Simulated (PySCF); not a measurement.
# Run report: C7H11FO4, NMR shielding calculation

C7H11FO4 (CHF(COOEt)2), SMILES CCOC(=O)C(F)C(=O)OCC, computed with GIAO KT2/6-31G* NMR shielding, non-relativistic, gas phase (PySCF 2.14.0).

The geometry comes from this level: GFN2-xTB. Figures and captions count atoms from 1; the log counts them from 0 in places.

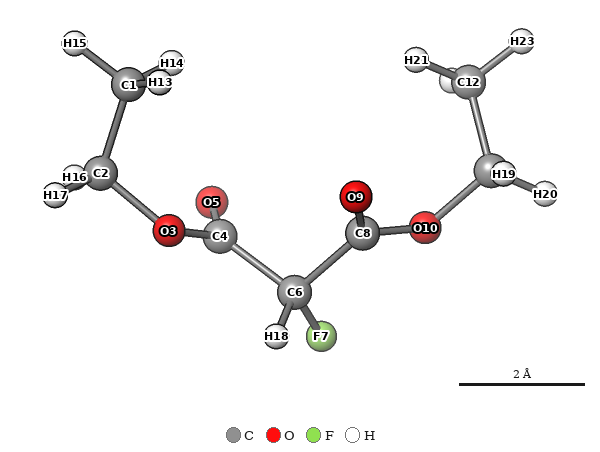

*The structure (ball-and-stick view, seen on its broad side; atoms are numbered from 1 in the order of the input).*

### Input
```
{"job": {"xc": "KT2", "basis": "6-31G*", "grid": 1, "kind": "nmr", "pop": false}, "charge": 0, "multiplicity": 1}
C      2.420868     1.837117    -0.635460
C      3.080345     0.469448    -0.552310
O      2.121543    -0.575735    -0.771905
C      1.371318    -0.933780     0.257377
O      1.466480    -0.531476     1.380107
C      0.304751    -1.935535    -0.219100
F      0.024969    -2.843560     0.759141
C     -0.931505    -1.095551    -0.575186
O     -0.955271    -0.362722    -1.527356
O     -1.898001    -1.277320     0.297467
C     -3.087972    -0.496271     0.138207
C     -2.917020     0.886415     0.748083
H      1.882710     1.933238    -1.575103
H      1.720392     1.965340     0.186084
H      3.179193     2.612237    -0.575440
H      3.545731     0.322918     0.427406
H      3.820068     0.336683    -1.343396
H      0.662317    -2.471336    -1.104902
H     -3.322224    -0.419859    -0.928403
H     -3.863196    -1.064527     0.654731
H     -2.160742     1.444988     0.201786
H     -2.611123     0.800641     1.787763
H     -3.858383     1.425631     0.696216
```

The first line tells a small driver script what to run in PySCF; the rest is the geometry in Å.

Machine: 1 CPU thread, shared host.

Run as:
```bash
OMP_NUM_THREADS=1 python <driver script> task.json out
```

### Output
```
final grid: 89472 points
cycle   1  E = -684.0149213160  dE =  1.930e+00  |g| = 1.551e+00  |ddm| = 4.617e+00
cycle   2  E = -681.8353759217  dE =  2.180e+00  |g| = 3.610e+00  |ddm| = 4.647e+00
cycle   3  E = -684.3616717722  dE = -2.526e+00  |g| = 7.436e-01  |ddm| = 3.926e+00
cycle   4  E = -684.4619381001  dE = -1.003e-01  |g| = 3.183e-01  |ddm| = 8.555e-01
cycle   5  E = -684.4796417612  dE = -1.770e-02  |g| = 9.540e-02  |ddm| = 2.933e-01
cycle   6  E = -684.4816638754  dE = -2.022e-03  |g| = 2.220e-02  |ddm| = 9.863e-02
cycle   7  E = -684.4817512175  dE = -8.734e-05  |g| = 1.151e-02  |ddm| = 2.476e-02
cycle   8  E = -684.4817728519  dE = -2.163e-05  |g| = 4.953e-03  |ddm| = 1.193e-02
cycle   9  E = -684.4817776134  dE = -4.762e-06  |g| = 1.206e-03  |ddm| = 4.722e-03
cycle  10  E = -684.4817778542  dE = -2.408e-07  |g| = 4.095e-04  |ddm| = 1.433e-03
cycle  11  E = -684.4817778854  dE = -3.112e-08  |g| = 1.327e-04  |ddm| = 4.384e-04
cycle  12  E = -684.4817778893  dE = -3.947e-09  |g| = 1.989e-05  |ddm| = 1.344e-04
cycle  13  E = -684.4817778893  dE = -4.457e-11  |g| = 1.399e-05  |ddm| = 2.534e-05
converged SCF energy = -684.4817778893

GIAO shielding tensors (ppm)
atom      isotropic    diamagn.    paramagn.     s11        s22        s33       span
  0 C      179.858     251.921     -72.063    161.227    184.201    194.146     32.919
  1 C      134.918     240.479    -105.561     95.938    134.042    174.774     78.836
  2 O      136.334     400.453    -264.119     -0.580    177.514    232.068    232.649
  3 C       46.991     253.997    -207.006    -32.058     80.761     92.272    124.330
  4 O      -16.804     402.028    -418.832   -242.447   -141.736    333.770    576.217
  5 C      109.147     249.980    -140.833     91.570     95.630    140.241     48.672
  6 F      388.297     468.187     -79.890    365.606    395.452    403.834     38.228
  7 C       46.489     254.328    -207.840    -29.339     80.080     88.724    118.064
  8 O      -11.718     404.594    -416.312   -233.879   -127.472    326.197    560.077
  9 O      137.817     398.140    -260.323    -10.988    170.548    253.889    264.877
 10 C      134.678     240.813    -106.135     95.348    134.191    174.494     79.145
 11 C      179.377     251.800     -72.422    161.077    183.100    193.956     32.879
 12 H       31.131      31.690      -0.559     27.823     29.742     35.828      8.005
 13 H       30.834      32.706      -1.872     26.883     30.972     34.648      7.764
 14 H       31.614      29.574       2.040     27.800     28.822     38.220     10.420
 15 H       27.214      28.046      -0.831     23.250     27.115     31.278      8.028
 16 H       28.479      28.182       0.297     23.456     28.582     33.399      9.943
 17 H       26.865      29.230      -2.365     23.577     27.781     29.238      5.661
 18 H       27.213      28.345      -1.132     23.193     27.136     31.308      8.115
 19 H       28.320      28.251       0.069     23.217     28.452     33.289     10.072
 20 H       30.767      32.673      -1.905     26.438     31.164     34.699      8.262
 21 H       31.102      31.549      -0.447     27.868     29.476     35.963      8.095
 22 H       31.552      29.564       1.988     27.820     28.684     38.152     10.332
```

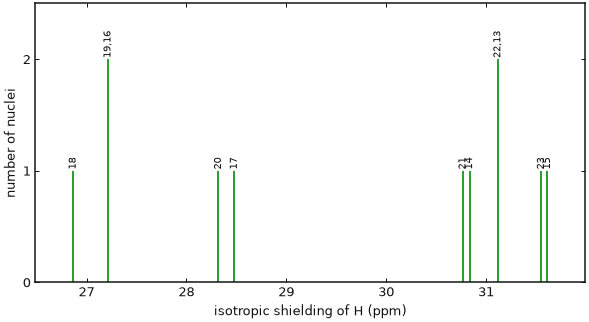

*Isotropic shieldings of the hydrogen nuclei in this fixed geometry, labelled by atom number; shielding grows to the right, so chemical shift grows to the left.*

The least shielded is H18 (26.9 ppm), the most shielded H15 (31.6 ppm).

### Summary

| quantity | value |
| --- | --- |
| outcome | converged |
| total energy | −684.481778 hartree |
| HOMO | −6.33 eV |
| LUMO | −1.31 eV |
| dipole moment | 1.59 D |
| isotropic shielding, C | 46.5 to 179.9 ppm |
| isotropic shielding, O | −16.8 to 137.8 ppm |
| isotropic shielding, F | 388.3 ppm |
| isotropic shielding, H | 26.9 to 31.6 ppm |
| wall time | 65 s |
| peak memory | 0.84 GiB |

Hardware used: one thread of Arm Neoverse N1. The machine was shared with other jobs.
